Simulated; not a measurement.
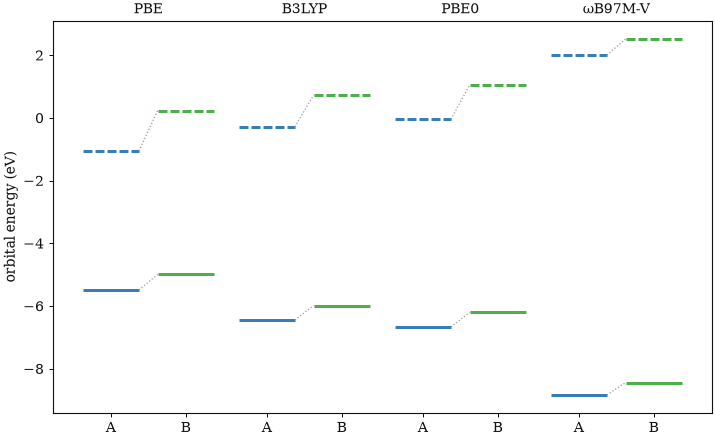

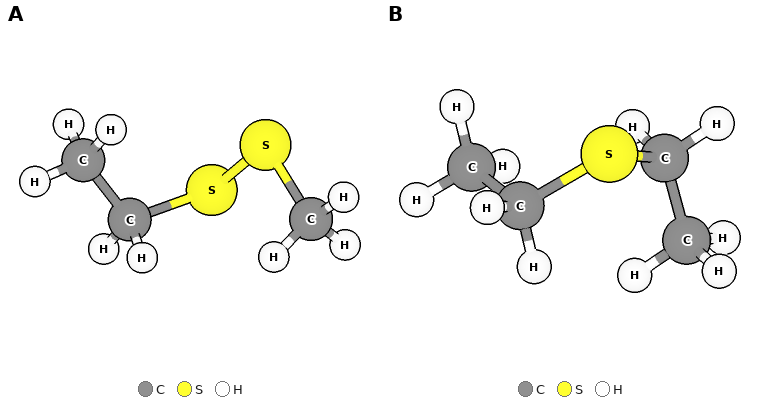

One change: A, C₃H₈S₂ (SMILES CCSSC), becomes B, C₄H₁₀S (SMILES CCSCC). CH₃S (bound through S) on S is replaced by C₂H₅. HOMO (solid) and LUMO (dashed) computed in def2-TZVPP at PBE0-D4/def2-TZVP geometries, both minima by their frequencies, gas phase. Empty levels above zero depend strongly on the basis.

Question: What does the change do to HOMO and LUMO?

Answer: PBE: the HOMO rises by 0.49 eV, the LUMO rises by 1.29 eV, and the separation goes from 4.43 to 5.23 eV. B3LYP: the HOMO rises by 0.46 eV, the LUMO rises by 1.01 eV, and the separation goes from 6.16 to 6.71 eV. PBE0: the HOMO rises by 0.46 eV, the LUMO rises by 1.09 eV, and the separation goes from 6.62 to 7.25 eV. ωB97M-V: the HOMO rises by 0.40 eV, the LUMO rises by 0.51 eV, and the separation goes from 10.84 to 10.96 eV.

Question: Do the functionals agree on the effect?

Answer: They agree on the direction for both levels; the HOMO shift lies between 0.40 and 0.49 eV and the LUMO shift between 0.51 and 1.29 eV, while the separations themselves differ by up to 6.4 eV between functionals.

Note: one conformer of each flexible molecule.
